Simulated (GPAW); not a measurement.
Geometry relaxation of B₂H₃Cl (part 1 of 5)

B₂H₃Cl, SMILES BBCl, computed with revPBE/real-space grid, dispersion D4, scalar-relativistic datasets (GPAW 26.7.0).

The atoms were displaced at random from an optimised geometry.

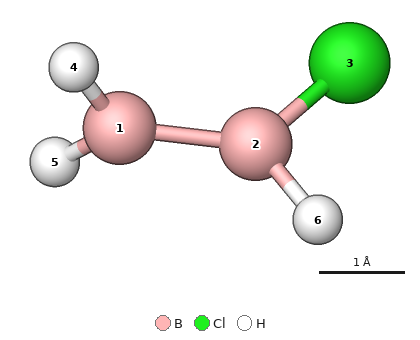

*The starting structure (ball-and-stick view, seen at a tilt; atoms are numbered from 1 in the order of the input).*

The input (B2ClH3.py):
```python
from ase import Atoms
from ase.calculators.mixing import SumCalculator
from ase.io import write
from ase.optimize import GPMin
from dftd4.ase import DFTD4
from gpaw import GPAW

# Geometry
atoms = Atoms(['B', 'B', 'Cl', 'H', 'H', 'H'],
    positions=[[ -0.209947,   0.060502,  -0.858748],
               [  0.335715,   0.074279,   0.670589],
               [ -0.388244,  -0.569948,   2.051615],
               [ -0.174654,  -0.794729,  -1.576773],
               [ -0.941417,   0.853432,  -1.301305],
               [  1.463813,   0.534449,   1.103715]])
atoms.center(vacuum=4.5)

# GPAW settings
dft = GPAW(mode='fd',
           symmetry='off',
           xc='revPBE',
           poissonsolver={'name': 'fast'},
           h=0.22,
           maxiter=100,
           txt='-')
atoms.calc = SumCalculator([DFTD4(method='revPBE'), dft])

opt = GPMin(atoms, trajectory='B2ClH3.traj')
converged = opt.run(fmax=0.05, steps=60)
print('Converged:', converged)
print(f'Final energy            {atoms.get_potential_energy():.5f} eV')
print(f'r(H3-B0)                {atoms.get_distance(3, 0):.4f} Ang')
print(f'r(Cl2-B1): {atoms.get_distance(2, 1):.4f} Ang')
write('relaxed.xyz', atoms)
```

Machine: 1 thread of Arm Neoverse V1, 24 GiB of memory available, shared host.

Launch command:
```bash
OMP_NUM_THREADS=1 python B2ClH3.py
```

Log:
```
__  _  _
 | _ |_)|_||  |
 |__||  | ||/\| - 26.7.0

units:  Angstrom and eV
cores:  1
OpenMP: False

Versions:
  Python: 3.12.14
  ASE:    3.29.0
  Numpy:  2.5.5
  Scipy:  1.18.1
  Libxc:  7.0.0

        _gpaw.cpython-312-aarch64-linux-gnu.so

Input parameters:
  mode=FD(),
  h=0.22,
  maxiter=100,
  poissonsolver=PoissonSolver(name='fast'),
  symmetry=Symmetry(point_group=False, time_reversal=False),
  xc=XC(name='revPBE')

Diagonalizing LCAO Hamiltonian
Converting LCAO to fd mode
        .---------------------------.
       /|                           |
      / |                           |
     /  |                           |
    /   |                           |
   /    |                           |
  /     |                           |
 *      |                           |
 |      |                           |
 |      |                           |
 |      |        Cl   H             |
 |      |          B                |
 |      |                           |
 |      |       HB                  |
 |      |        H                  |
 |      |                           |
 |      .---------------------------.
 |     /                           /
 |    /                           /
 |   /                           /
 |  /                           /
 | /                           /
 |/                           /
 *---------------------------*

Atoms  # Å, Bohr magnetons
|   | symbol |        x |        y |        z |    initial magnetic moments |
|---|--------|----------|----------|----------|-----------------------------|
| 0 |      B | 5.231470 | 5.355231 | 5.218025 | ( 0.0000,  0.0000,  0.0000) |
| 1 |      B | 5.777132 | 5.369008 | 6.747362 | ( 0.0000,  0.0000,  0.0000) |
| 2 |     Cl | 5.053173 | 4.724781 | 8.128388 | ( 0.0000,  0.0000,  0.0000) |
| 3 |      H | 5.266763 | 4.500000 | 4.500000 | ( 0.0000,  0.0000,  0.0000) |
| 4 |      H | 4.500000 | 6.148161 | 4.775468 | ( 0.0000,  0.0000,  0.0000) |
| 5 |      H | 6.905230 | 5.829178 | 7.180488 | ( 0.0000,  0.0000,  0.0000) |

Unit cell  # Å
| periodic |         x |         y |         z |   lengths |    angles |
|----------|-----------|-----------|-----------|-----------|-----------|
|       no | 11.405230 |  0.000000 |  0.000000 | 11.405230 | 90.000000 |
|       no |  0.000000 | 10.648161 |  0.000000 | 10.648161 | 90.000000 |
|       no |  0.000000 |  0.000000 | 12.628388 | 12.628388 | 90.000000 |

Number of symmetries: 1
Symmetry operations  # r_c * U_cc + t_c -> r_c
|   | kind |            matrix            |
|---|------|------------------------------|
| 0 |  E   |  1, 0, 0,  0, 1, 0,  0, 0, 1 |

BZ-sampling:
  Number of BZ points: 1
  Number of IBZ points: 1

  Monkhorst-Pack size: [1, 1, 1]
  Monkhorst-Pack shift: [0, 0, 0]

K-points  # in reciprocal-cell coordinates
|   |                                coordinates |     weight |
|---|--------------------------------------------|------------|
| 0 | (  0.00000000,   0.00000000,   0.00000000) | 1.00000000 |

Uniform wave function grid shape: (np.int64(51), np.int64(47), np.int64(55))
Spin-components: 1 (collinear spins)
Bands:           14
Projectors:      24
Spin-degeneracy: 2
Datatype:        float64

  Storage: CPU
  Wave functions: 14_765_520 bytes (14_765_520 per core)

Parallelization:
  kpt:    1
  domain: 1
  band:   1

Density:
  Valence electrons: 16.0
  Components: 1
  Grid points: [52 48 56]
  Charge: 0.0  # |e|

Potential:
  Grid points: [52 48 56]

species:
  B:
    name:    Boron
    Z:       5.0
    valence: 3
    core:    2
    charge:  0.0  # [|e|]
    file:    B.revPBE.gz
    compensation charges:
      type: gauss
      rc: 0.20  # [Å]
      lmax: 2
    cutoffs:
      filter: 1.14  # [Å]
      core: 1.38  # [Å]
    projectors
    | kind |    occ | energy [eV] | rcut [Å] |
    |------|--------|-------------|----------|
    |   2s |  2.000 |      -9.465 |    0.635 |
    |   2p |  1.000 |      -3.568 |    0.635 |
    |    s |        |      17.746 |    0.635 |
    |    p |        |      23.644 |    0.635 |
    |    d |        |       0.000 |    0.635 |

    Using partial waves for B as LCAO basis

  Cl:
    name:    Chlorine
    Z:       17.0
    valence: 7
    core:    10
    charge:  0.0  # [|e|]
    file:    Cl.revPBE.gz
    compensation charges:
      type: gauss
      rc: 0.25  # [Å]
      lmax: 2
    cutoffs:
      filter: 1.40  # [Å]
      core: 1.49  # [Å]
    projectors
    | kind |    occ | energy [eV] | rcut [Å] |
    |------|--------|-------------|----------|
    |   3s |  2.000 |     -20.668 |    0.794 |
    |   3p |  5.000 |      -8.559 |    0.794 |
    |    s |        |       6.544 |    0.794 |
    |    p |        |      18.652 |    0.794 |
    |    d |        |       0.000 |    0.794 |

    Using partial waves for Cl as LCAO basis

  H:
    name:    Hydrogen
    Z:       1.0
    valence: 1
    core:    0
    charge:  0.0  # [|e|]
    file:    H.revPBE.gz
    compensation charges:
      type: gauss
      rc: 0.15  # [Å]
      lmax: 2
    cutoffs:
      filter: 0.85  # [Å]
      core: 0.53  # [Å]
    projectors
    | kind |    occ | energy [eV] | rcut [Å] |
    |------|--------|-------------|----------|
    |   1s |  1.000 |      -6.547 |    0.476 |
    |    s |        |      20.664 |    0.476 |
    |    p |        |       0.000 |    0.476 |

    Using partial waves for H as LCAO basis

Reference energy: -13937.069326  # eV

eigensolver:
  PPCG
  Converge bands: occupied
  niter=2

density mixing:
  MSR1-Mixer
  Pratt-step length: 0.05
  Maximum mixing coefficient: 0.75
  Old densities: 10
  SVD Regularization: 0.005
  Good broyden scale: 1.0
  Trust region scale: 1.0
  Backstep threshold: 4.0
  History deletion threshold: 6.0
  Fourier metric: weight=20.0, sigma=0.015

occupation numbers:
  # Zero width

FastPoissonSolver using
    Stencil: 6*3+1=19 point O(h^6) finite-difference Laplacian
    FFT axes: []
    FST axes: [np.int64(1), np.int64(0), np.int64(2)]

xc functional:
  name: revPBE with 2 nearest neighbor stencil
interpolation: tri-quintic # 5. degree polynomial

Initialization done in: 1.056 s

convergence criteria:
- Maximum [total energy] change in last 3 cyles: 0.0005 eV / valence electron
- Maximum integral of absolute [dens]ity change: 0.0001 electrons / valence electron
- Maximum integral of absolute [eigenst]ate change: 4e-08 eV^2 / valence electron
maximum number of iterations: 100

SCF iterations
|iter     |     time |      energy | eigst |  dens |
|---------|----------|-------------|-------|-------|
|iter:   1| 00:00:02 |  -26.096702 | +1.04 |       |
|iter:   2| 00:00:02 |  -25.884678 | -0.03 | -0.65 |
|iter:   3| 00:00:03 |  -23.794024 | +0.17 | -0.68 |
|iter:   4| 00:00:04 |  -23.728765 | -0.49 | -1.24 |
|iter:   5| 00:00:04 |  -23.737200 | -1.21 | -1.68 |
|iter:   6| 00:00:05 |  -23.739470 | -2.00 | -2.17 |
|iter:   7| 00:00:06 |  -23.739789c| -2.73 | -2.55 |
|iter:   8| 00:00:06 |  -23.739820c| -3.44 | -3.22 |
|iter:   9| 00:00:07 |  -23.739829c| -4.14 | -3.56 |
|iter:  10| 00:00:08 |  -23.739830c| -4.74 | -4.20c|
|iter:  11| 00:00:09 |  -23.739831c| -5.38 | -4.37c|
|iter:  12| 00:00:09 |  -23.739831c| -5.94 | -4.78c|
|iter:  13| 00:00:10 |  -23.739831c| -6.62 | -5.16c|
|iter:  14| 00:00:11 |  -23.739831c| -7.16 | -5.52c|
|iter:  15| 00:00:11 |  -23.739831c| -7.46c| -5.76c|

Converged in 15 steps
SCF loop duration: 9.714 s (0.648 s/step)
Energy contributions relative to reference atoms: (reference = -13937.069326)

Energy contributions:
  Kinetic:          30.740909
  Coulomb:         -31.238488
  Zero:              0.317103
  External:          0.000000
  Xc:              -23.559355
  Entropy:           0.000000
  Spinorbit:         0.000000
  ----------------------------
  Free energy:     -23.739831
  Extrapolated:    -23.739831

dipole moment: (0.017738, 0.027998, -0.132402)  # |e|*Ang

Fermi level: -4.905
Eigenvalues  # (at kpt = [0.000, 0.000, 0.000])
| band index |      eig [eV] | occ [0-2] |
|------------|---------------|-----------|
|          0 |       -21.464 |     2.000 |
|          1 |       -13.538 |     2.000 |
|          2 |       -11.911 |     2.000 |
|          3 |        -9.660 |     2.000 |
|          4 |        -9.135 |     2.000 |
|          5 |        -9.005 |     2.000 |
|          6 |        -8.340 |     2.000 |
|          7 |        -6.641 |     2.000 |
|          8 |        -3.170 |     0.000 |
|          9 |        -2.384 |     0.000 |
|         10 |        -0.015 |     0.000 |
|         11 |         0.491 |     0.000 |
|         12 |         0.642 |     0.000 |
|         13 |         0.835 |     0.000 |

Gap: 3.472 eV
Transition (v -> c):
  (s=0, k=0, n=7, [0.00, 0.00, 0.00]) -> (s=0, k=0, n=8, [0.00, 0.00, 0.00])
No difference between direct/indirect transitions
vacuum-level: 0.000  # V

Forces  # eV/Ang
|        x |        y |        z |
|----------|----------|----------|
| -0.70479 |  0.76958 |  1.17515 |  # B    0
|  2.94899 |  1.18028 |  0.15527 |  # B    1
| -1.47975 | -0.92183 |  1.44019 |  # Cl   2
|  0.66600 | -1.97479 | -1.49408 |  # H    3
| -0.35274 |  1.08459 | -0.10001 |  # H    4
| -1.04245 | -0.18458 | -1.26256 |  # H    5

Force computation time: 0.028  # s
       Step     Time          Energy          fmax
GPMin:    0 00:00:11      -24.009451        3.149420
        .---------------------------.
       /|                           |
      / |                           |
     /  |                           |
    /   |                           |
   /    |                           |
  /     |                           |
 *      |                           |
 |      |                           |
 |      |                           |
 |      |       Cl    H             |
 |      |          B                |
 |      |                           |
 |      |       HB                  |
 |      |                           |
 |      |        H                  |
 |      .---------------------------.
 |     /                           /
 |    /                           /
 |   /                           /
 |  /                           /
 | /                           /
 |/                           /
 *---------------------------*

Atoms  # Å, Bohr magnetons
|   | symbol |        x |        y |        z |    initial magnetic moments |
|---|--------|----------|----------|----------|-----------------------------|
| 0 |      B | 5.178405 | 5.413126 | 5.309834 | ( 0.0000,  0.0000,  0.0000) |
| 1 |      B | 5.998384 | 5.457646 | 6.757738 | ( 0.0000,  0.0000,  0.0000) |
| 2 |     Cl | 4.941750 | 4.655959 | 8.233875 | ( 0.0000,  0.0000,  0.0000) |
| 3 |      H | 5.317270 | 4.350811 | 4.387905 | ( 0.0000,  0.0000,  0.0000) |
| 4 |      H | 4.473738 | 6.229842 | 4.768779 | ( 0.0000,  0.0000,  0.0000) |
| 5 |      H | 6.826892 | 5.815433 | 7.085083 | ( 0.0000,  0.0000,  0.0000) |

Unit cell  # Å
| periodic |         x |         y |         z |   lengths |    angles |
|----------|-----------|-----------|-----------|-----------|-----------|
|       no | 11.405230 |  0.000000 |  0.000000 | 11.405230 | 90.000000 |
|       no |  0.000000 | 10.648161 |  0.000000 | 10.648161 | 90.000000 |
|       no |  0.000000 |  0.000000 | 12.628388 | 12.628388 | 90.000000 |

Initialization done in: 0.384 s

convergence criteria:
- Maximum [total energy] change in last 3 cyles: 0.0005 eV / valence electron
- Maximum integral of absolute [dens]ity change: 0.0001 electrons / valence electron
- Maximum integral of absolute [eigenst]ate change: 4e-08 eV^2 / valence electron
maximum number of iterations: 100

SCF iterations
|iter     |     time |      energy | eigst |  dens |
|---------|----------|-------------|-------|-------|
|iter:   1| 00:00:12 |  -32.151693 | +0.68 |       |
|iter:   2| 00:00:13 |  -31.520223 | -0.33 | -0.93 |
|iter:   3| 00:00:13 |  -27.151896 | -0.06 | -0.97 |
|iter:   4| 00:00:14 |  -24.370224 | -0.25 | -1.34 |
|iter:   5| 00:00:15 |  -23.320627 | -1.33 | -1.74 |
|iter:   6| 00:00:15 |  -22.585598 | -2.11 | -2.04 |
|iter:   7| 00:00:16 |  -22.553756 | -3.08 | -2.79 |
|iter:   8| 00:00:17 |  -22.527728 | -3.77 | -3.13 |
|iter:   9| 00:00:17 |  -22.532794 | -4.45 | -3.77 |
|iter:  10| 00:00:18 |  -22.532130c| -5.07 | -4.07c|
|iter:  11| 00:00:19 |  -22.532316c| -5.62 | -4.56c|
|iter:  12| 00:00:19 |  -22.532407c| -6.25 | -4.90c|
|iter:  13| 00:00:20 |  -22.532378c| -6.79 | -5.40c|
|iter:  14| 00:00:21 |  -22.532373c| -7.42c| -5.62c|

Converged in 14 steps
SCF loop duration: 9.102 s (0.650 s/step)
Energy contributions relative to reference atoms: (reference = -13937.069326)

Energy contributions:
  Kinetic:          22.340497
  Coulomb:         -23.957874
  Zero:              0.326790
  External:          0.000000
  Xc:              -21.241786
  Entropy:           0.000000
  Spinorbit:         0.000000
  ----------------------------
  Free energy:     -22.532373
  Extrapolated:    -22.532373

dipole moment: (0.174539, 0.175341, -0.244845)  # |e|*Ang

Fermi level: -5.339
Eigenvalues  # (at kpt = [0.000, 0.000, 0.000])
| band index |      eig [eV] | occ [0-2] |
|------------|---------------|-----------|
|          0 |       -20.261 |     2.000 |
|          1 |       -13.797 |     2.000 |
|          2 |       -12.049 |     2.000 |
|          3 |        -9.816 |     2.000 |
|          4 |        -8.747 |     2.000 |
|          5 |        -8.342 |     2.000 |
|          6 |        -7.778 |     2.000 |
|          7 |        -7.228 |     2.000 |
|          8 |        -3.450 |     0.000 |
|          9 |        -3.110 |     0.000 |
|         10 |        -0.109 |     0.000 |
|         11 |         0.198 |     0.000 |
|         12 |         0.445 |     0.000 |
|         13 |         0.753 |     0.000 |

Gap: 3.778 eV
Transition (v -> c):
  (s=0, k=0, n=7, [0.00, 0.00, 0.00]) -> (s=0, k=0, n=8, [0.00, 0.00, 0.00])
No difference between direct/indirect transitions
vacuum-level: 0.000  # V

Forces  # eV/Ang
|         x |        y |        z |
|-----------|----------|----------|
|   0.51126 | -1.98223 | -1.96783 |  # B    0
| -10.51500 | -4.53458 | -1.99688 |  # B    1
|   1.12428 |  0.89741 | -1.81638 |  # Cl   2
|  -0.11039 |  1.83406 |  1.96579 |  # H    3
|  -0.02734 |  0.15261 |  0.53106 |  # H    4
|   9.05546 |  3.80935 |  3.35322 |  # H    5
```

Time and hardware: the GPAW run behind this (6 atoms in its input) took 3.4 min (wall time) on one thread of Arm Neoverse V1. The machine was shared, so the time is rough.
